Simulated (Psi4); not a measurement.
**Single-point calculation of AlNH₃OF (charge +1)**

AlNH₃OF, charge +1, multiplicity 2, computed with B3LYP/def2-SVPD, UKS (Psi4 1.11).

The geometry was optimised with B3LYP/def2-SVPD.

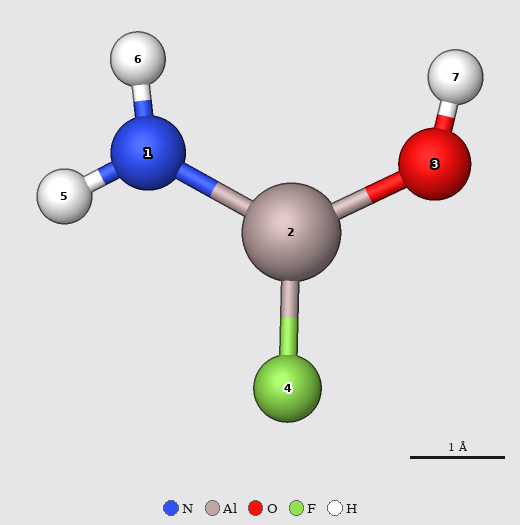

Figure 1. The structure as given in the input (ball-and-stick view, seen on its broad side; atoms are numbered from 1 in the order of the input). Sticks mark near contacts. Bond lengths as drawn: Al–F 1.67 Å, Al–N 1.77 Å, Al–O 1.70 Å, H–N 1.01 Å and H–O 0.96 Å.

**Input (input.dat)**
```
memory 1600 mb

molecule {
  1 2
  N     -1.07450016     1.78718014    -1.01425570
  Al    -0.24372743    -1.17581216     0.28490834
  O      2.61149001    -1.93149096     1.56838954
  F     -2.43220791    -3.45946681     0.26735278
  H     -2.79216106     2.17500485    -1.76389304
  H      0.06980459     3.31597991    -1.11788450
  H      4.08099585    -0.88834324     1.74502035
  units au
  symmetry c1
}

set {
  reference uks
}

energy('b3lyp/def2-SVPD')
```

Run on 1 thread of Intel Xeon @ 2.50GHz (Skylake/Cascade Lake), 176 GiB of memory available, shared host.

Run as:
```bash
psi4 -n 1 input.dat output.dat
```

**What the program printed**
```
Psi4 1.11 release

   => Loading Basis Set <=

    Name: DEF2-SVPD
    Role: ORBITAL
    Keyword: BASIS

         ---------------------------------------------------------
                                   SCF
                              UKS Reference
                        1 Threads,   1525 MiB Core
         ---------------------------------------------------------

  ==> Geometry <==

    Molecular point group: c1
    Full point group: C1

    Geometry (in Bohr), charge = 1, multiplicity = 2:

       Center              X                  Y                   Z               Mass
    ------------   -----------------  -----------------  -----------------  -----------------
         N           -0.761965438555     3.036258250230    -1.299117063427    14.003074004430
         AL           0.068807291445     0.073265950230     0.000046976573    26.981538530000
         O            2.924024731445    -0.682412849770     1.283528176573    15.994914619570
         F           -2.119673188555    -2.210388699770    -0.017508583427    18.998403162730
         H           -2.479626338555     3.424082960230    -2.048754403427     1.007825032230
         H            0.382339311445     4.565058020230    -1.402745863427     1.007825032230
         H            4.393530571445     0.360734870230     1.460158986573     1.007825032230

  Running in c1 symmetry.

  Rotational constants: A =      0.21586  B =      0.20195  C =      0.10434 [cm^-1]
  Rotational constants: A =   6471.22230  B =   6054.25894  C =   3127.90022 [MHz]
  Nuclear repulsion =  158.774301900755262

  Charge       = 1
  Multiplicity = 2
  Electrons    = 39
  Nalpha       = 20
  Nbeta        = 19

  ==> Algorithm <==

  SCF Algorithm Type is DF.
  DIIS enabled.
  MOM disabled.
  Fractional occupation disabled.
  Guess Type is SAD.
  Energy threshold   = 1.00e-06
  Density threshold  = 1.00e-06
  Integral threshold = 1.00e-12

  ==> Primary Basis <==

  Basis Set: DEF2-SVPD
    Blend: DEF2-SVPD
    Number of shells: 48
    Number of basis functions: 114
    Number of Cartesian functions: 122
    Spherical Harmonics?: true
    Max angular momentum: 2

  ==> DFT Potential <==

   => LibXC <=

    Version 7.1.2

   => Composite Functional: B3LYP <=

    B3LYP Hyb-GGA Exchange-Correlation Functional

    Deriv               =              1
    GGA                 =           TRUE
    Meta                =          FALSE

    Exchange Hybrid     =           TRUE
    MP2 Hybrid          =          FALSE

   => Exchange Functionals <=

    0.0800   Slater exchange
    0.7200         Becke 88

   => Exact (HF) Exchange <=

    0.2000               HF

   => Correlation Functionals <=

    0.1900   Vosko, Wilk & Nusair (VWN5_RPA)
    0.8100   Lee, Yang & Parr

   => LibXC Density Thresholds  <==

    XC_HYB_GGA_XC_B3LYP:  1.00E-15

   => Molecular Quadrature <=

    Radial Scheme          =       TREUTLER
    Pruning Scheme         =           NONE
    Nuclear Scheme         =       TREUTLER

    Blocking Scheme        =         OCTREE
    BS radius alpha        =              1
    Pruning alpha          =              1
    Radial Points          =             75
    Spherical Points       =            302
    Total Points           =         153154
    Total Blocks           =           1204
    Max Points             =            256
    Max Functions          =            112
    Weights Tolerance      =       1.00E-15

   => Loading Basis Set <=

    Name: (DEF2-SVPD AUX)
    Role: JKFIT
    Keyword: DF_BASIS_SCF

  ==> Integral Setup <==

  DFHelper Memory: AOs need 0.044 GiB; user supplied 0.701 GiB.
  SCF_SUBTYPE=INCORE selected. In-core MEM_DF algorithm will be used.
  Using in-core AOs.

  ==> MemDFJK: Density-Fitted J/K Matrices <==

    J tasked:                   Yes
    K tasked:                   Yes
    wK tasked:                   No
    Memory [MiB]:               717
    Algorithm:                 Core
    Schwarz Cutoff:           1E-12
    Mask sparsity (%):       0.6925
    Fitting Condition:        1E-10

   => Auxiliary Basis Set <=

  Basis Set: (DEF2-SVPD AUX)
    Blend: DEF2-UNIVERSAL-JKFIT
    Number of shells: 131
    Number of basis functions: 413
    Number of Cartesian functions: 494
    Spherical Harmonics?: true
    Max angular momentum: 4

  Cached 100.0% of DFT collocation blocks in 0.417 [GiB].

  Minimum eigenvalue in the overlap matrix is 1.6400930967E-04.
  Reciprocal condition number of the overlap matrix is 2.1710878262E-05.
    Using symmetric orthogonalization.

  ==> Pre-Iterations <==

  SCF Guess: Superposition of Atomic Densities via on-the-fly atomic UHF (no occupation information).

   -------------------------
    Irrep   Nso     Nmo
   -------------------------
     A        114     114
   -------------------------
    Total     114     114
   -------------------------

  ==> Iterations <==

                           Total Energy        Delta E     RMS |[F,P]|

   @DF-UKS iter SAD:  -473.11488420458727   -4.73115e+02   0.00000e+00
   @DF-UKS iter   1:  -473.28338848791503   -1.68504e-01   8.36523e-03 DIIS/ADIIS
   @DF-UKS iter   2:  -471.32471633344528    1.95867e+00   1.87262e-02 DIIS/ADIIS
   @DF-UKS iter   3:  -473.54336959340532   -2.21865e+00   3.81929e-03 DIIS/ADIIS
   @DF-UKS iter   4:  -473.53258872384703    1.07809e-02   4.07837e-03 DIIS/ADIIS
   @DF-UKS iter   5:  -473.63713183400193   -1.04543e-01   6.42667e-04 DIIS/ADIIS
   @DF-UKS iter   6:  -473.63947155087232   -2.33972e-03   3.45841e-04 DIIS/ADIIS
   @DF-UKS iter   7:  -473.64004376577822   -5.72215e-04   5.30735e-05 DIIS
   @DF-UKS iter   8:  -473.64006745223207   -2.36865e-05   2.11432e-05 DIIS
   @DF-UKS iter   9:  -473.64006925669361   -1.80446e-06   1.57800e-05 DIIS
   @DF-UKS iter  10:  -473.64007074041984   -1.48373e-06   5.57799e-06 DIIS
   @DF-UKS iter  11:  -473.64007093451590   -1.94096e-07   1.43306e-06 DIIS
   @DF-UKS iter  12:  -473.64007094753208   -1.30162e-08   4.12415e-07 DIIS
  Energy and wave function converged.

  ==> Post-Iterations <==

   Electrons on quadrature grid:
      Nalpha   =   20.0000111020 ; deviation = 1.110e-05
      Nbeta    =   19.0000096918 ; deviation = 9.692e-06
      Ntotal   =   39.0000207938 ; deviation = 2.079e-05

   @Spin Contamination Metric:   8.217900767E-03
   @S^2 Expected:                7.500000000E-01
   @S^2 Observed:                7.582179008E-01
   @S   Expected:                5.000000000E-01
   @S   Observed:                5.000000000E-01

    Orbital Energies [Eh]
    ---------------------

    Alpha Occupied:

       1A    -56.317233     2A    -24.851005     3A    -19.375195
       4A    -14.688363     5A     -4.412700     6A     -2.972087
       7A     -2.967930     8A     -2.966346     9A     -1.310217
      10A     -1.201910    11A     -1.185466    12A     -0.820237
      13A     -0.773738    14A     -0.734518    15A     -0.664754
      16A     -0.634541    17A     -0.594766    18A     -0.589423
      19A     -0.576334    20A     -0.571855

    Alpha Virtual:

      21A     -0.249198    22A     -0.201974    23A     -0.171682
      24A     -0.157089    25A     -0.143558    26A     -0.107220
      27A     -0.079884    28A     -0.076806    29A     -0.071473
      30A     -0.068291    31A     -0.042630    32A     -0.014605
      33A     -0.013725    34A      0.010591    35A      0.016618
      36A      0.026021    37A      0.055056    38A      0.068727
      39A      0.070316    40A      0.088932    41A      0.107361
      42A      0.108137    43A      0.123207    44A      0.142581
      45A      0.147902    46A      0.154672    47A      0.166496
      48A      0.184964    49A      0.192427    50A      0.195345
      51A      0.198417    52A      0.212203    53A      0.221005
      54A      0.238547    55A      0.246474    56A      0.286283
      57A      0.295937    58A      0.333018    59A      0.351636
      60A      0.370637    61A      0.394743    62A      0.408767
      63A      0.468547    64A      0.479704    65A      0.490913
      66A      0.498586    67A      0.547467    68A      0.578254
      69A      0.589147    70A      0.644786    71A      0.653250
      72A      0.681216    73A      0.713931    74A      0.715208
      75A      0.749962    76A      0.767631    77A      0.819317
      78A      0.857021    79A      0.932550    80A      0.983163
      81A      0.997134    82A      1.197017    83A      1.261027
      84A      1.293118    85A      1.325819    86A      1.373100
      87A      1.379693    88A      1.449317    89A      1.551755
      90A      1.562366    91A      1.594228    92A      1.599042
      93A      1.701044    94A      1.715201    95A      1.803613
      96A      1.919056    97A      2.035114    98A      2.043499
      99A      2.117474   100A      2.152987   101A      2.281484
     102A      2.546396   103A      2.600057   104A      2.710444
     105A      2.784398   106A      2.875765   107A      2.986505
     108A      3.148767   109A      3.159823   110A      3.171098
     111A      3.186057   112A      3.251047   113A      3.382082
     114A      3.637845

    Beta Occupied:

       1A    -56.317485     2A    -24.850943     3A    -19.370012
       4A    -14.671127     5A     -4.413037     6A     -2.972602
       7A     -2.968307     8A     -2.966590     9A     -1.309990
      10A     -1.188403    11A     -1.140068    12A     -0.807296
      13A     -0.761050    14A     -0.727292    15A     -0.633880
      16A     -0.594916    17A     -0.588964    18A     -0.570883
      19A     -0.540115

    Beta Virtual:

      20A     -0.482131    21A     -0.245220    22A     -0.189283
      23A     -0.167937    24A     -0.156547    25A     -0.141020
      26A     -0.106069    27A     -0.076826    28A     -0.073437
      29A     -0.071008    30A     -0.057794    31A     -0.040861
      32A     -0.013951    33A     -0.010812    34A      0.010986
      35A      0.020689    36A      0.030176    37A      0.056667
      38A      0.073091    39A      0.073099    40A      0.090636
      41A      0.108000    42A      0.111904    43A      0.124856
      44A      0.144186    45A      0.151118    46A      0.155612
      47A      0.168335    48A      0.188685    49A      0.193857
      50A      0.197188    51A      0.200672    52A      0.220628
      53A      0.221803    54A      0.240319    55A      0.247644
      56A      0.287926    57A      0.296835    58A      0.334396
      59A      0.358243    60A      0.372316    61A      0.400877
      62A      0.410265    63A      0.470086    64A      0.480183
      65A      0.495296    66A      0.501143    67A      0.549487
      68A      0.580021    69A      0.595896    70A      0.648695
      71A      0.661236    72A      0.681894    73A      0.719183
      74A      0.744851    75A      0.771193    76A      0.771415
      77A      0.821517    78A      0.859139    79A      0.933939
      80A      0.998295    81A      1.016121    82A      1.200599
      83A      1.270113    84A      1.294039    85A      1.329473
      86A      1.380385    87A      1.383803    88A      1.461642
      89A      1.554982    90A      1.566062    91A      1.596457
      92A      1.600419    93A      1.707812    94A      1.716032
      95A      1.804006    96A      1.923098    97A      2.035748
      98A      2.081208    99A      2.125780   100A      2.207801
     101A      2.335151   102A      2.563889   103A      2.615390
     104A      2.725833   105A      2.798746   106A      2.897427
     107A      2.991964   108A      3.157560   109A      3.160079
     110A      3.171417   111A      3.186396   112A      3.251424
     113A      3.382558   114A      3.642277

    Final Occupation by Irrep:
              A
    DOCC [    19 ]
    SOCC [     1 ]
    NA   [    20 ]
    NB   [    19 ]

  @DF-UKS Final Energy:  -473.64007094753208

   => Energetics <=

    Nuclear Repulsion Energy =            158.7743019007552618
    One-Electron Energy =                -962.9041661899501605
    Two-Electron Energy =                 367.2560572971381134
    DFT Exchange-Correlation Energy =     -36.7662639554753525
    Empirical Dispersion Energy =           0.0000000000000000
    VV10 Nonlocal Energy =                  0.0000000000000000
    Total Energy =                       -473.6400709475320809

  UHF NO Occupations:
  HONO-2 :   18  A 1.9993125
  HONO-1 :   19  A 1.9969814
  HONO-0 :   20  A 1.0000000
  LUNO+0 :   21  A 0.0030186
  LUNO+1 :   22  A 0.0006875
  LUNO+2 :   23  A 0.0001865
  LUNO+3 :   24  A 0.0001611

Computation Completed

Properties will be evaluated at   0.000000,   0.000000,   0.000000 [a0]

Properties computed using the SCF density matrix

 Multipole Moments:

 ------------------------------------------------------------------------------------
     Multipole            Electronic (a.u.)      Nuclear  (a.u.)        Total (a.u.)
 ------------------------------------------------------------------------------------

 L = 1.  Multiply by 2.5417464519 to convert [e a0] to [Debye]
 Dipole X            :         -1.7028835            2.1721194            0.4692359
 Dipole Y            :         -2.0086716            5.2033399            3.1946683
 Dipole Z            :          0.0645660           -0.9739019           -0.9093358
 Magnitude           :                                                    3.3545461

 ------------------------------------------------------------------------------------

	total time  =         15 seconds =       0.25 minutes

    Psi4 run time: 0:00:14.81
```

**Key numbers**

| quantity | value |
| --- | --- |
| outcome | converged |
| total energy | −473.640071 hartree |
| basis functions | 114 |
| ⟨S²⟩ | 0.758 |
| wall time | 17 s |
| peak memory | 0.67 GiB |
